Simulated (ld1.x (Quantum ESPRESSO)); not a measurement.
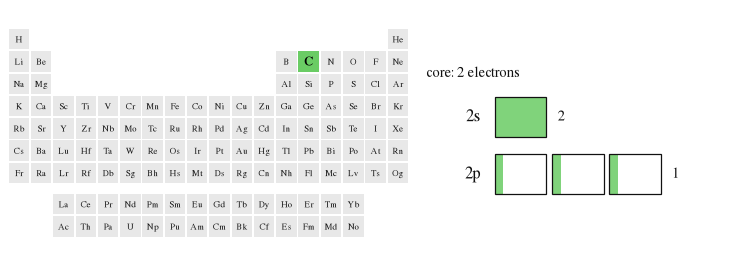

Left, the place of carbon in the periodic table; right, the valence shells of the reference configuration: a box for each of the 2l + 1 orbitals, shaded by the share of the shell that is filled, with the electron count at the right.

C: pseudopotential generation (part 1 of 2)

Carbon (C, Z = 6), core [He], reference valence 2s2 2p1 (an ion of charge +1), valence charge 4. Computed at this level: PAW potential, PBEsol, scalar-relativistic, made with ld1.x (Quantum ESPRESSO) 7.5.

### Results in brief

- outcome: generated
- cutoffs needed: 10 Ry and 15 Ry (the cutoffs, on a coarse ladder, from which the occupation-weighted sum of valence levels, in a spherical-Bessel basis at the reference potential, stays within 10 and 1 mRy of its value at 400 Ry); ghost states and empty shells don't enter this sum
- ghost test: no ghost state below the valence levels in the s, p, d, f channels (spherical-Bessel basis up to 400 Ry, 20 bohr box)
- largest excitation error: -14 meV (all-electron minus pseudo) for 2s1 2p0, out of 7 test configurations
- lowest eigenvalue of the overlap operator S in a Bessel basis (separate test): 0.25 (d channel)
- density cutoff estimated by the generator: 227 Ry
- range over which the phases arctan(r u′/u) at the test radius agree within 0.05 rad (a looser test near the poles than one of phase shifts): s: over the whole range computed; p: up to about 5.0 Ry; d: up to about 4.2 Ry
- hardware: 1 CPU thread, shared host
- wall time: 4.2 s

### Input file
```
 &input
   title='C', zed=6., rel=1, dft='PBESOL', iswitch=3,
   config='[He] 2s2 2p1 3d-2',
   nld=3, rlderiv=2.65, eminld=-4.0, emaxld=5.0, deld=0.02
 /
 &inputp
   pseudotype=3, lpaw=.true., tm=.true., lloc=-1, rcloc=1.15,
   nlcc=.true., new_core_ps=.true., rcore=1.25,
   which_augfun='PSQ', rmatch_augfun_nc=.true.,
   file_pseudopw='C.UPF', file_wfcaegen='ae.wfc', file_wfcncgen='nc.wfc', file_beta='beta', file_chi='chi', file_wfcusgen='us.wfc'
 /
5
2S  1  0   2.00   0.00  1.25  1.35  0.0
2S  1  0   0.00   0.40  1.25  1.35  0.0
2P  2  1   1.00   0.00  1.85  2.45  0.0
2P  2  1   0.00   1.90  1.85  2.45  0.0
3D  3  2  -2.00   0.40  1.55  2.15  0.0
 &test
   configts(1)='2s2 2p1'
 /
```

### Input of the test run
```
 &input
   title='C', zed=6., rel=1, dft='PBESOL', iswitch=2,
   config='[He] 2s2 2p1 3d-2'
 /
 &test
   file_pseudo='C.UPF', nconf=8,
   configts(1)='2s2 2p1',
   configts(2)='2s2 2p2',
   configts(3)='2s2 2p0',
   configts(4)='2s1 2p0',
   configts(5)='2s2 2p1.5',
   configts(6)='2s2 2p2.3',
   configts(7)='2s0 2p4',
   configts(8)='2s1 2p3'
 /
```

Launched with:
```bash
ld1.x < C.in > C.out
```

### Log
```
     Program LD1 v.7.5

     !!!!!!!!!!!!!!!!!!! WARNING !!!!!!!!!!!!!!!!!!!!!!!
     Message from routine ld1_readin:
     US requires at least two energies per channel 3D
     !!!!!!!!!!!!!!!!!!!!!!!!!!!!!!!!!!!!!!!!!!!!!!!!!!!
     --------------------------- All-electron run ----------------------------

     C
     scalar relativistic calculation

     atomic number is  6.00
     dft =PBESOL   lsd =0 sic =0 latt =0  beta=0.20 tr2=1.0E-14
     Exchange-correlation= PBESOL
                           (   1   4  10   8   0   0   0)
     mesh =1073 r(mesh) = 100.30751 a.u. xmin = -7.00 dx = 0.01250
     1 Ry =  13.60569312 eV, c = 137.03599908

     n l     nl                  e(Ry)          e(Ha)          e(eV)
     1 0     1S 1( 2.00)       -21.0957       -10.5478      -287.0214
     2 0     2S 1( 2.00)        -1.8830        -0.9415       -25.6199
     2 1     2P 1( 1.00)        -1.2426        -0.6213       -16.9067

     final scf error:  6.1E-15 reached in  19 iterations

     Etot =     -74.393944 Ry,     -37.196972 Ha,   -1012.181172 eV

     Ekin =      74.196713 Ry,      37.098357 Ha,    1009.497709 eV
     Encl =    -169.316879 Ry,     -84.658439 Ha,   -2303.673495 eV
     Eh   =      29.887037 Ry,      14.943519 Ha,     406.633857 eV
     Exc  =      -9.160815 Ry,      -4.580408 Ha,    -124.639243 eV

     normalization and overlap integrals

     s(1S/1S) =  1.000000  <r> =   0.2712  <r2> =    0.0996  r(max) =   0.1752
     s(2S/2S) =  1.000000  <r> =   1.4663  <r2> =    2.5605  r(max) =   1.1714
     s(2P/2P) =  1.000000  <r> =   1.5063  <r2> =    2.8430  r(max) =   1.1143

     ------------------------ End of All-electron run ------------------------

     --------------------- Generating PAW atomic setup --------------------

      Generating local potential from pseudized AE potential:
      Matching radius rcloc =   1.1500

      Local pseudo, rcloc= 1.143 Estimated cut-off energy=    17.72 Ry

      Computing core charge for nlcc:

       r > 1.26 : true rho core
      Core charge pseudized with two Bessel functions
      Integrated core pseudo-charge :   0.04
      Wfc-us  2S rcutus= 1.361  Estimated cut-off energy=    24.82 Ry
      Wfc-us  2S rcutus= 1.361  Estimated cut-off energy=    31.09 Ry
      Wfc-us  2P rcutus= 2.480  Estimated cut-off energy=    13.34 Ry
      Wfc-us  2P rcutus= 2.480  Estimated cut-off energy=    13.13 Ry
      Wfc-us  3D rcutus= 2.135  Estimated cut-off energy=    23.62 Ry

     Required augmentation: PSQ   radius:    2.450000

     Q pseudized with Bessel functions
     Expected ecutrho=     226.5414 due to l1=  0   l2=  2

     Estimated PAW energy =  -16.616953 Ryd

     The PAW screened D coefficients
     1.62884     1.37695     0.00000     0.00000     0.00000
     1.37695     1.17400     0.00000     0.00000     0.00000
     0.00000     0.00000    -0.67919    -0.17073     0.00000
     0.00000     0.00000    -0.17073     0.36310     0.00000
     0.00000     0.00000     0.00000     0.00000    -0.00423

     The PAW descreened D coefficients (US)
     0.73082     0.55920     0.00000     0.00000     0.00000
     0.55920     0.43601     0.00000     0.00000     0.00000
     0.00000     0.00000     1.48739     1.40180     0.00000
     0.00000     0.00000     1.40180     1.17822     0.00000
     0.00000     0.00000     0.00000     0.00000     0.00420

     ------------------- End of pseudopotential generation -------------------

     --------------------------- All-electron run ----------------------------

     C
     scalar relativistic calculation

     atomic number is  6.00
     dft = SLA  PW   PSX  PSC   lsd =0 sic =0 latt =0  beta=0.20 tr2=1.0E-14
     Exchange-correlation=  SLA  PW   PSX  PSC
                           (   1   4  10   8   0   0   0)
     mesh =1073 r(mesh) = 100.30751 a.u. xmin = -7.00 dx = 0.01250
     1 Ry =  13.60569312 eV, c = 137.03599908

     n l     nl                  e(Ry)          e(Ha)          e(eV)
     1 0     1S 1( 2.00)       -21.0957       -10.5478      -287.0214
     2 0     2S 1( 2.00)        -1.8830        -0.9415       -25.6199
     2 1     2P 1( 1.00)        -1.2426        -0.6213       -16.9067

     final scf error:  6.1E-15 reached in  19 iterations

     Etot =     -74.393944 Ry,     -37.196972 Ha,   -1012.181172 eV

     Ekin =      74.196713 Ry,      37.098357 Ha,    1009.497709 eV
     Encl =    -169.316879 Ry,     -84.658439 Ha,   -2303.673495 eV
     Eh   =      29.887037 Ry,      14.943519 Ha,     406.633857 eV
     Exc  =      -9.160815 Ry,      -4.580408 Ha,    -124.639243 eV

     normalization and overlap integrals

     s(1S/1S) =  1.000000  <r> =   0.2712  <r2> =    0.0996  r(max) =   0.1752
     s(2S/2S) =  1.000000  <r> =   1.4663  <r2> =    2.5605  r(max) =   1.1714
     s(2P/2P) =  1.000000  <r> =   1.5063  <r2> =    2.8430  r(max) =   1.1143

     ------------------------ End of All-electron run ------------------------

     Computing logarithmic derivative in   2.65650
     Computing logarithmic derivative in   2.65650
     Computing the partial wave expansion
     R is outside the sphere for l=    0 j= 0.00
     R is outside the sphere for l=    0 j= 0.00
     R is outside the sphere for l=    1 j= 0.00
     R is outside the sphere for l=    1 j= 0.00
     R is outside the sphere for l=    2 j= 0.00

     ---------------------- Testing the pseudopotential ----------------------

     C
     scalar relativistic calculation

     atomic number is  6.00   valence charge is  4.00
     dft = SLA  PW   PSX  PSC   lsd =0 sic =0 latt =0  beta=0.20 tr2=1.0E-14
     mesh =1073 r(mesh) = 100.30751 xmin = -7.00 dx = 0.01250

     n l     nl             e AE (Ry)        e PS (Ry)    De AE-PS (Ry)
     1 0     2S   1( 2.00)       -1.88303       -1.88304        0.00001
     2 1     2P   1( 1.00)       -1.24262       -1.24262        0.00000

     eps = 9.7E-15  iter =  3

     Etot =     -74.393944 Ry,     -37.196972 Ha,   -1012.181172 eV
     Etotps =   -16.616968 Ry,      -8.308484 Ha,    -226.085364 eV

     Ekin =      10.658723 Ry,       5.329362 Ha,     145.019316 eV
     Encl =     -23.647398 Ry,     -11.823699 Ha,    -321.739243 eV
     Ehrt =       5.532521 Ry,       2.766260 Ha,      75.273779 eV
     Ecxc =      -9.160813 Ry,      -4.580407 Ha,    -124.639217 eV
     (Ecc =      -0.016207 Ry,      -0.008103 Ha,      -0.220505 eV)

     ---------------------- End of pseudopotential test ----------------------
```

### Output of the test run (extracts)
```
     ---------------------- Testing the pseudopotential ----------------------

     C
     scalar relativistic calculation

     atomic number is  6.00   valence charge is  4.00
     dft =SLA  PW   PSX  PSC   lsd =0 sic =0 latt =0  beta=0.20 tr2=1.0E-14
     mesh =1073 r(mesh) = 100.30751 xmin = -7.00 dx = 0.01250

     n l     nl             e AE (Ry)        e PS (Ry)    De AE-PS (Ry)
     1 0     2S   1( 2.00)       -1.88303       -1.88304        0.00001
     2 1     2P   1( 1.00)       -1.24262       -1.24262        0.00000

     eps = 4.8E-15  iter =  4

     Etot =     -74.393944 Ry,     -37.196972 Ha,   -1012.181172 eV
     Etotps =   -16.616968 Ry,      -8.308484 Ha,    -226.085365 eV

     Ekin =      10.658723 Ry,       5.329362 Ha,     145.019317 eV
     Encl =     -23.647398 Ry,     -11.823699 Ha,    -321.739244 eV
     Ehrt =       5.532521 Ry,       2.766260 Ha,      75.273780 eV
     Ecxc =      -9.160813 Ry,      -4.580407 Ha,    -124.639217 eV
     (Ecc =      -0.016207 Ry,      -0.008103 Ha,      -0.220505 eV)

     ---------------------- End of pseudopotential test ----------------------

     ---------------------- Testing the pseudopotential ----------------------

     C
     scalar relativistic calculation

     atomic number is  6.00   valence charge is  4.00
     dft =SLA  PW   PSX  PSC   lsd =0 sic =0 latt =0  beta=0.20 tr2=1.0E-14
     mesh =1073 r(mesh) = 100.30751 xmin = -7.00 dx = 0.01250

     n l     nl             e AE (Ry)        e PS (Ry)    De AE-PS (Ry)
     1 0     2S   1( 2.00)       -1.00312       -1.00406        0.00094
     2 1     2P   1( 2.00)       -0.38465       -0.38574        0.00109

     eps = 9.9E-15  iter = 10

     Etot =     -75.186895 Ry,     -37.593447 Ha,   -1022.969814 eV
     Etotps =   -17.410422 Ry,      -8.705211 Ha,    -236.880857 eV
     dEtot_ae =      -0.792950 Ry
     dEtot_ps =      -0.793454 Ry,   Delta E=       0.000504 Ry

     Ekin =      11.413841 Ry,       5.706921 Ha,     155.293220 eV
     Encl =     -27.778158 Ry,     -13.889079 Ha,    -377.941087 eV
     Ehrt =       8.743350 Ry,       4.371675 Ha,     118.959342 eV
     Ecxc =      -9.789456 Ry,      -4.894728 Ha,    -133.192333 eV
     (Ecc =      -0.016207 Ry,      -0.008103 Ha,      -0.220505 eV)

     ---------------------- End of pseudopotential test ----------------------

     ---------------------- Testing the pseudopotential ----------------------

     C
     scalar relativistic calculation

     atomic number is  6.00   valence charge is  4.00
     dft =SLA  PW   PSX  PSC   lsd =0 sic =0 latt =0  beta=0.20 tr2=1.0E-14
     mesh =1073 r(mesh) = 100.30751 xmin = -7.00 dx = 0.01250

     n l     nl             e AE (Ry)        e PS (Ry)    De AE-PS (Ry)
     1 0     2S   1( 2.00)       -2.95303       -2.95332        0.00029
     2 1     2P   1( 0.00)       -2.32081       -2.32119        0.00038

     eps = 8.8E-15  iter = 65

     Etot =     -72.628609 Ry,     -36.314305 Ha,    -988.162571 eV
     Etotps =   -14.851511 Ry,      -7.425755 Ha,    -202.065098 eV
     dEtot_ae =       1.765335 Ry
     dEtot_ps =       1.765457 Ry,   Delta E=      -0.000122 Ry

     Ekin =       8.867743 Ry,       4.433872 Ha,     120.651791 eV
     Encl =     -17.998202 Ry,      -8.999101 Ha,    -244.878016 eV
     Ehrt =       2.652891 Ry,       1.326446 Ha,      36.094424 eV
     Ecxc =      -8.373943 Ry,      -4.186971 Ha,    -113.933297 eV
     (Ecc =      -0.016207 Ry,      -0.008103 Ha,      -0.220505 eV)

     ---------------------- End of pseudopotential test ----------------------

     ---------------------- Testing the pseudopotential ----------------------

     C
     scalar relativistic calculation

     atomic number is  6.00   valence charge is  4.00
     dft =SLA  PW   PSX  PSC   lsd =0 sic =0 latt =0  beta=0.20 tr2=1.0E-14
     mesh =1073 r(mesh) = 100.30751 xmin = -7.00 dx = 0.01250

     n l     nl             e AE (Ry)        e PS (Ry)    De AE-PS (Ry)
     1 0     2S   1( 1.00)       -4.10371       -4.10542        0.00170
     2 1     2P   1( 0.00)       -3.51170       -3.51249        0.00080

     eps = 7.2E-15  iter = 67

     Etot =     -69.103328 Ry,     -34.551664 Ha,    -940.198681 eV
     Etotps =   -11.325312 Ry,      -5.662656 Ha,    -154.088716 eV
     dEtot_ae =       5.290616 Ry
     dEtot_ps =       5.291656 Ry,   Delta E=      -0.001041 Ry

     Ekin =       5.119560 Ry,       2.559780 Ha,      69.655160 eV
     Encl =      -9.683344 Ry,      -4.841672 Ha,    -131.748609 eV
     Ehrt =       0.703136 Ry,       0.351568 Ha,       9.566658 eV
     Ecxc =      -7.464664 Ry,      -3.732332 Ha,    -101.561925 eV
     (Ecc =      -0.016207 Ry,      -0.008103 Ha,      -0.220505 eV)

     ---------------------- End of pseudopotential test ----------------------

     ---------------------- Testing the pseudopotential ----------------------

     C
     scalar relativistic calculation

     atomic number is  6.00   valence charge is  4.00
     dft =SLA  PW   PSX  PSC   lsd =0 sic =0 latt =0  beta=0.20 tr2=1.0E-14
     mesh =1073 r(mesh) = 100.30751 xmin = -7.00 dx = 0.01250

     n l     nl             e AE (Ry)        e PS (Ry)    De AE-PS (Ry)
     1 0     2S   1( 2.00)       -1.41543       -1.41584        0.00041
     2 1     2P   1( 1.50)       -0.78268       -0.78313        0.00045

     eps = 9.5E-15  iter =  9

     Etot =     -74.897854 Ry,     -37.448927 Ha,   -1019.037222 eV
     Etotps =   -17.120985 Ry,      -8.560493 Ha,    -232.942872 eV
     dEtot_ae =      -0.503910 Ry
     dEtot_ps =      -0.504017 Ry,   Delta E=       0.000107 Ry

     Ekin =      11.149863 Ry,       5.574932 Ha,     151.701619 eV
     Encl =     -25.909492 Ry,     -12.954746 Ha,    -352.516599 eV
     Ehrt =       7.138944 Ry,       3.569472 Ha,      97.130278 eV
     Ecxc =      -9.500300 Ry,      -4.750150 Ha,    -129.258170 eV
     (Ecc =      -0.016207 Ry,      -0.008103 Ha,      -0.220505 eV)

     ---------------------- End of pseudopotential test ----------------------
```

(Continued in part 2.)
